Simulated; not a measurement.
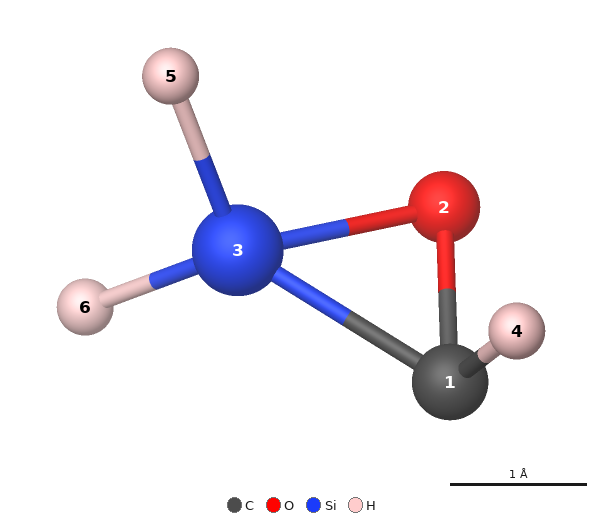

The atoms are numbered. The species has charge −1 and is a spin singlet. Computed geometry: PBE-D4/def2-SVPD optimisation. No frequency run is at hand to confirm it as a minimum.

Give these bond angles: O2–C1–Si3, O2–C1–H4, Si3–C1–H4, C1–O2–Si3, C1–Si3–O2, C1–Si3–H5, C1–Si3–H6, O2–Si3–H5, O2–Si3–H6, H5–Si3–H6.

```csv
angle,degrees
O2–C1–Si3,59.5
O2–C1–H4,103.8
Si3–C1–H4,106.1
C1–O2–Si3,67.7
C1–Si3–O2,52.8
C1–Si3–H5,132.0
C1–Si3–H6,122.8
O2–Si3–H5,108.7
O2–Si3–H6,115.6
H5–Si3–H6,105.2
```

Timing: the run behind this (6 atoms in its input) took 12 s (wall time) on 2 threads of Arm Neoverse V2. The host was shared, so the time is rough. The program was a development build.
